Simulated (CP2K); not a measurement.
# GFN1-xTB run of C2H4AlCl (SMILES C=[C]([AlH2])Cl)

What is the energy difference between two shapes of C2H4AlCl at GFN1-xTB? 

The calculation is run with CP2K 2026.2.

1 further run of the same task is left out (set aside as unsound or not needed).

**1. Starting point**

C2H4AlCl: 8 atoms, total charge 0, spin state singlet. SMILES: `C=[C]([AlH2])Cl`. The shape comes from a force field and isn't a relaxed structure.

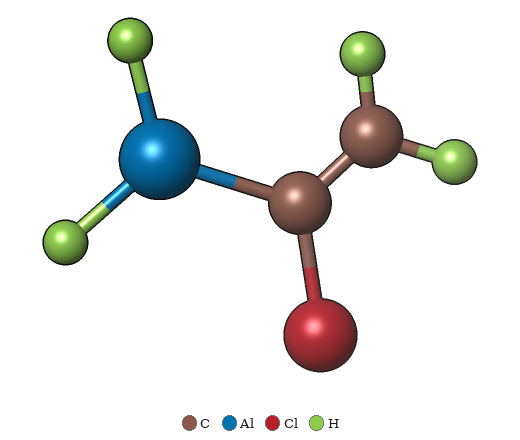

Viewed from a chosen angle; carbon brown, aluminium blue, chlorine red, hydrogen green.

**2. A single-point energy at GFN1-xTB**

File molecule.xyz:

```xyz
8

C     -1.248500     0.563100    -0.058300
C     -0.256100    -0.060100    -0.566900
Al     1.279600    -0.482700     0.545500
Cl    -0.174200    -0.560400    -2.248800
H     -2.149300     0.829600    -0.716600
H     -1.312100     0.947100     0.964900
H      1.366700    -0.029000     2.094300
H      2.586100    -1.264800    -0.070000
```

File calc.inp:

```
&GLOBAL
 PROJECT_NAME calc
 RUN_TYPE ENERGY
 PRINT_LEVEL MEDIUM
&END GLOBAL

&FORCE_EVAL
 METHOD QUICKSTEP
 &DFT
  CHARGE 0
  MULTIPLICITY 1
  &QS
   METHOD XTB
   EPS_DEFAULT 1.0E-10
   &XTB
    GFN_TYPE TBLITE
    &TBLITE
     METHOD GFN1
    &END TBLITE
    CHECK_ATOMIC_CHARGES F
   &END XTB
  &END QS
  # isolated system
  &POISSON
   PERIODIC NONE
   POISSON_SOLVER ANALYTIC
  &END POISSON
  # self-consistent field
  &SCF
   SCF_GUESS ATOMIC
   EPS_SCF 1.0E-07
   MAX_SCF 150
   ADDED_MOS 4
   &DIAGONALIZATION
    ALGORITHM STANDARD
   &END DIAGONALIZATION
   &MIXING
    METHOD DIRECT_P_MIXING
    ALPHA 0.4
   &END MIXING
   &SMEAR ON
    METHOD FERMI_DIRAC
    ELECTRONIC_TEMPERATURE [K] 300
   &END SMEAR
  &END SCF
  &PRINT
   &MOMENTS
    PERIODIC F
    REFERENCE COM
    MAX_MOMENT 1
   &END MOMENTS
   &MO ON
    ENERGIES T
    OCCUPATION_NUMBERS T
    NDIGITS 6
    &EACH
     QS_SCF 0
    &END EACH
    ADD_LAST NUMERIC
   &END MO
   &HIRSHFELD OFF
   &END HIRSHFELD
  &END PRINT
 &END DFT
 # structure
 &SUBSYS
  &CELL
   ABC [angstrom] 20.7 18.2 20.3
   PERIODIC NONE
  &END CELL
  &TOPOLOGY
   COORD_FILE_NAME molecule.xyz
   COORD_FILE_FORMAT XYZ
   &CENTER_COORDINATES
   &END CENTER_COORDINATES
  &END TOPOLOGY
 &END SUBSYS
&END FORCE_EVAL
```

The run is started by

```console
$ OMP_NUM_THREADS=1 cp2k.psmp calc.inp > calc.out
```

Log:

```text
CP2K| version string:                                       CP2K version 2026.2
 CP2K| Input file name                                                  calc.inp

 GLOBAL| Basis set file name                                           BASIS_SET
 GLOBAL| Potential file name                                           POTENTIAL
 GLOBAL| Coordinate file name                                       molecule.xyz
 GLOBAL| Method name                                                        CP2K
 GLOBAL| Project name                                                       calc
 GLOBAL| Run type                                                         ENERGY
 GLOBAL| FFT library                                                       FFTW3
 GLOBAL| Diagonalization library                                       ScaLAPACK
 GLOBAL| Global print level                                               MEDIUM
 GLOBAL| Total number of message passing processes                             1
 GLOBAL| Number of threads for this process                                    1
 GLOBAL| CPU model name                                                  UNKNOWN

 CELL| Volume [angstrom^3]:                                          7647.822000
 CELL| Vector a [angstrom]:      20.700     0.000     0.000   |a| =    20.700000
 CELL| Vector b [angstrom]:       0.000    18.200     0.000   |b| =    18.200000
 CELL| Vector c [angstrom]:       0.000     0.000    20.300   |c| =    20.300000
 CELL| Angle (b,c), alpha [degree]:                                    90.000000
 CELL| Angle (a,c), beta  [degree]:                                    90.000000
 CELL| Angle (a,b), gamma [degree]:                                    90.000000
 CELL| Numerically orthorhombic:                                             YES
 CELL| Periodicity                                                          NONE

 GENERATE|  Preliminary Number of Bonds generated:                             0
 GENERATE|  Achieved consistency in connectivity generation.

                  #####   #####        #     #   #     #       #
                 #     # #     #      #    ##### #     #   # #####  ####
                 #     # #           #       #   ###   #       #   #    #
                 #     #  #####     #        #   #  #  #   #   #   ######
                 #   # #       #   #         #   #   # #   #   #   #
                 #    #  #     #  #          #   #  #  # # #   #    #   #
                  #### #  #####  #           #   ###   ##  #   #     ###

                                   GFN1-xTB
                                 Version 0.0

 xTB| Parameter file                                             xTB1_parameters
 xTB| Basis expansion STO-NG                                                   6
 xTB| Basis expansion STO-NG for Hydrogen                                      4
 xTB| Repulsive pair potential accuracy                               0.1000E-09
 xTB| Repulsive enhancement factor                                      0.000000
 xTB| Halogen interaction potential                                            T
 xTB| Halogen interaction potential cutoff radius                         20.000
 xTB| Nonbonded interactions                                                   F
 xTB| vdW potential type:                                              DFTD3(BJ)
 xTB| D3 Dispersion: Parameter                                         dftd3.dat
 xTB| Huckel constants ks kp kd                        1.850     2.250     2.000
 xTB| Huckel constants ksp k2sh                                  2.080     2.850
 xTB| Mataga-Nishimoto exponent                                            2.000
 xTB| Repulsion potential exponent                                         1.500
 xTB| Coordination number scaling kcn(s) kcn(p) kc     0.006    -0.003    -0.005
 xTB| Electronegativity scaling                                           -0.007
 xTB| Halogen potential scaling kxr kx2                          1.300     0.440
 xTB| SCC mixer:                                                       AUTO
 xTB| tblite accuracy:                                                 1.000E+00
 xTB| tblite SCC mixer damping:                                            0.400
 xTB| tblite SCC mixer iterations:                                           250
 xTB| tblite SCC mixer memory:                                               250
 xTB| tblite SCC mixer solver:                                         GVD
 xTB| tblite SCC mixer omega0:                                         1.000E-02
 xTB| tblite SCC mixer min weight:                                     1.000E+00
 xTB| tblite SCC mixer max weight:                                     1.000E+05
 xTB| tblite SCC mixer weight factor:                                  1.000E-02

 ATOMIC KIND INFORMATION

  1. Atomic kind: C                                     Number of atoms:       2

     Orbital Basis Set                                                 C _STO-6G

       Number of orbital shell sets:                                           2
       Number of orbital shells:                                               2
       Number of primitive Cartesian functions:                               12
       Number of Cartesian basis functions:                                    4
       Number of spherical basis functions:                                    4
       Norm type:                                                              3

     AE Potential information for                                         Carbon
       Gaussian exponent of the core charge distribution:               3.373250
       Electronic configuration (s p d ...):                       2   2   0   0

  2. Atomic kind: Al                                    Number of atoms:       1

     Orbital Basis Set                                                 Al_STO-6G

       Number of orbital shell sets:                                           3
       Number of orbital shells:                                               3
       Number of primitive Cartesian functions:                               16
       Number of Cartesian basis functions:                                   10
       Number of spherical basis functions:                                    9
       Norm type:                                                              3

     AE Potential information for                                      Aluminium
       Gaussian exponent of the core charge distribution:               1.436369
       Electronic configuration (s p d ...):                       2   1   0   0

  3. Atomic kind: Cl                                    Number of atoms:       1

     Orbital Basis Set                                                 Cl_STO-6G

       Number of orbital shell sets:                                           3
       Number of orbital shells:                                               3
       Number of primitive Cartesian functions:                               16
       Number of Cartesian basis functions:                                   10
       Number of spherical basis functions:                                    9
       Norm type:                                                              3

     AE Potential information for                                       Chlorine
       Gaussian exponent of the core charge distribution:               2.040608
       Electronic configuration (s p d ...):                       2   5   0   0

  4. Atomic kind: H                                     Number of atoms:       4

     Orbital Basis Set                                                 H _STO-7G

       Number of orbital shell sets:                                           2
       Number of orbital shells:                                               2
       Number of primitive Cartesian functions:                               11
       Number of Cartesian basis functions:                                    2
       Number of spherical basis functions:                                    2
       Norm type:                                                              3

     AE Potential information for                                       Hydrogen
       Gaussian exponent of the core charge distribution:              12.500000
       Electronic configuration (s p d ...):                       1   0   0   0

 MOLECULE KIND INFORMATION

 All atoms are their own molecule, skipping detailed information

 TOTAL NUMBERS AND MAXIMUM NUMBERS

  Total number of            - Atomic kinds:                                   4
                             - Atoms:                                          8
                             - Shell sets:                                    18
                             - Shells:                                        18
                             - Primitive Cartesian functions:                100
                             - Cartesian basis functions:                     36
                             - Spherical basis functions:                     34

  Maximum angular momentum of the orbital basis functions:                     2

 MODULE QUICKSTEP: ATOMIC COORDINATES IN ANGSTROM

   Atom Kind Element         X             Y             Z       Z(eff)     Mass
      1    1 C     6      8.883100      9.821950     10.168950   4.0000  12.0107
      2    1 C     6      9.875500      9.198750      9.660350   4.0000  12.0107
      3    2 Al   13     11.411200      8.776150     10.772750   3.0000  26.9815
[... 4 lines of this table left out ...]
      8    4 H     1     12.717700      7.994050     10.157250   1.0000   1.0079

 SCF PARAMETERS         Density guess:                                    ATOMIC
                        --------------------------------------------------------
                        max_scf:                                             150
                        max_scf_history:                                       0
                        max_diis:                                              4
                        --------------------------------------------------------
                        eps_scf:                                        1.00E-07
                        eps_scf_history:                                0.00E+00
                        eps_diis:                                       1.00E-01
                        eps_eigval:                                     1.00E-05
                        --------------------------------------------------------
                        level_shift [a.u.]:                             0.000000
                        added MOs                                        23    0
                        --------------------------------------------------------
                        Mixing method:                           DIRECT_P_MIXING
                        --------------------------------------------------------
                        Smear method:                                FERMI_DIRAC
                        Electronic temperature [K]:                        300.0
                        Electronic temperature [a.u.]:                  9.50E-04
                        Accuracy threshold:                             1.00E-10
                        --------------------------------------------------------
                        No outer SCF

 PW_GRID| Information for grid number                                          1
 PW_GRID| Cutoff [a.u.]                                                      1.0
 PW_GRID| spherical cutoff:                                                   NO
 PW_GRID|   Bounds   1             -9       8                Points:          18
 PW_GRID|   Bounds   2             -7       7                Points:          15
 PW_GRID|   Bounds   3             -9       8                Points:          18
 PW_GRID| Volume element (a.u.^3)   10.62         Volume (a.u.^3)     51610.0617
 PW_GRID| Grid span                                                    FULLSPACE

 POISSON| Solver                                                        ANALYTIC
 POISSON| Periodicity                                                       NONE

 Extrapolation method: initial_guess

 Number of electrons:                                                         22
 Number of occupied orbitals:                                                 11
 Number of molecular orbitals:                                                34

 Number of orbital functions:                                                 34
 Number of independent orbital functions:                                     34

 SCF WAVEFUNCTION OPTIMIZATION

  Step     Update method      Time    Convergence         Total energy    Change
  ------------------------------------------------------------------------------
     1 TBLite/Diag 0.40E+00    0.0     0.26579265       -11.8434289130 -1.18E+01
     2 TBLite/Diag 0.40E+00    0.0     0.12308811       -11.8607482943 -1.73E-02
     3 TBLite/Diag 0.40E+00    0.0     0.02984696       -11.8615343545 -7.86E-04
     4 TBLite/Diag 0.40E+00    0.0     0.00533959       -11.8615844001 -5.00E-05
     5 TBLite/Diag 0.40E+00    0.0     0.00083731       -11.8615848548 -4.55E-07
     6 TBLite/Diag 0.40E+00    0.0     0.00023826       -11.8615848783 -2.35E-08
     7 TBLite/Diag 0.40E+00    0.0     0.00003860       -11.8615848791 -7.39E-10
     8 TBLite/Diag 0.40E+00    0.0     0.00001974       -11.8615848791 -5.66E-11
     9 TBLite/Diag 0.40E+00    0.0     0.00000892       -11.8615848791 -2.21E-11
    10 TBLite/Diag 0.40E+00    0.0     0.00000215       -11.8615848791 -1.96E-12
    11 TBLite/Diag 0.40E+00    0.0     0.00000001       -11.8615848791  7.11E-15

  *** SCF run converged in    11 steps ***

  Core Hamiltonian energy:                                    -11.97904704729936
  Repulsive potential energy:                                   0.11395065081497
  Electrostatic energy:                                         0.00608850403952
  Self-consistent dispersion energy:                            0.00000000000000
  Non-self consistent dispersion energy:                       -0.00257698669421
  Correction for halogen bonding:                               0.00000000000000
  Electronic entropic energy:                                  -0.00000000000000
  Fermi energy:                                                -0.28438987894037

  Total energy:                                               -11.86158487913908
  Total energy (extrapolated to T->0):                        -11.86158487913908

 MULLIKEN POPULATION ANALYSIS

  # Atom   Element   Kind        Atomic population                    Net charge
       1     C          1                 4.066183                     -0.066183
       2     C          1                 3.999569                      0.000431
       3     Al         2                 2.662068                      0.337932
[... 4 lines of this table left out ...]
       8     H          4                 1.138408                     -0.138408
 # Total charge                          22.000000                     -0.000000

 TB_DIPOLE| Dipole type                                             non-periodic
 TB_DIPOLE| Ref. Point [Bohr]      19.37094429      16.94611612      17.86010144
 TB_DIPOLE| Moment [a.u.]          -0.27793790       0.18257865       0.22532548
 TB_DIPOLE| Moment [Debye]         -0.70644760       0.46406859       0.57272018
 TB_DIPOLE| Derivative [a.u.]       0.00000000       0.00000000       0.00000000

 MO| EIGENVALUES AND OCCUPATION NUMBERS
 MO|
 MO|  Index      Eigenvalue [a.u.]        Eigenvalue [eV]             Occupation
 MO|      1              -0.917073             -24.954816               2.000000
 MO|      2              -0.657047             -17.879152               2.000000
 MO|      3              -0.594304             -16.171839               2.000000
[... 30 lines of this table left out ...]
 MO|     34               0.984295              26.784018               0.000000
 MO| Sum:                                                              22.000000
 MO| E(Fermi):           -0.284390 a.u.         -7.738642 eV
 MO| Band gap:            0.169807 a.u.          4.620689 eV

 ENERGY| Total FORCE_EVAL ( QS ) energy [hartree]            -11.861584879139079

 MEMORY| Estimated peak process memory [MiB]                                 144

 -------------------------------------------------------------------------------
 ----                             MULTIGRID INFO                            ----
 -------------------------------------------------------------------------------
 total grid count     :          3080              cutoff [a.u.]            1.00

 -------------------------------------------------------------------------------
 -                                                                             -
 -                                T I M I N G                                  -
 -                                                                             -
 -------------------------------------------------------------------------------
 SUBROUTINE                       CALLS  ASD         SELF TIME        TOTAL TIME
                                MAXIMUM       AVERAGE  MAXIMUM  AVERAGE  MAXIMUM
 CP2K                                 1  1.0    0.003    0.003    0.031    0.031
 qs_energies                          1  2.0    0.000    0.000    0.021    0.021
 scf_env_do_scf                       1  3.0    0.000    0.000    0.017    0.017
 scf_env_do_scf_inner_loop           11  4.0    0.001    0.001    0.017    0.017
 qs_scf_new_mos                      11  5.0    0.000    0.000    0.014    0.014
 calculate_dm_sparse                 12  6.0    0.000    0.000    0.008    0.008
 cp_dbcsr_plus_fm_fm_t               12  7.0    0.000    0.000    0.008    0.008
 dbcsr_multiply_generic              12  8.0    0.000    0.000    0.006    0.006
 qs_init_subsys                       1  2.0    0.002    0.002    0.005    0.005
 eigensolver                         12  6.0    0.000    0.000    0.003    0.003
 make_m2s                            24  9.0    0.000    0.000    0.003    0.003
 copy_dbcsr_to_fm                    23  6.3    0.000    0.000    0.003    0.003
 dbcsr_complete_redistribute         47  8.2    0.001    0.001    0.003    0.003
 qs_diis_b_step                      10  6.0    0.000    0.000    0.002    0.002
 cp_fm_syevd                         12  7.0    0.002    0.002    0.002    0.002
 -------------------------------------------------------------------------------

 -------------------------------------------------------------------------------
```

It took 0.26 s on 1 thread of Arm Neoverse V1, shared host.

(Part 1 of 2 ends here.)
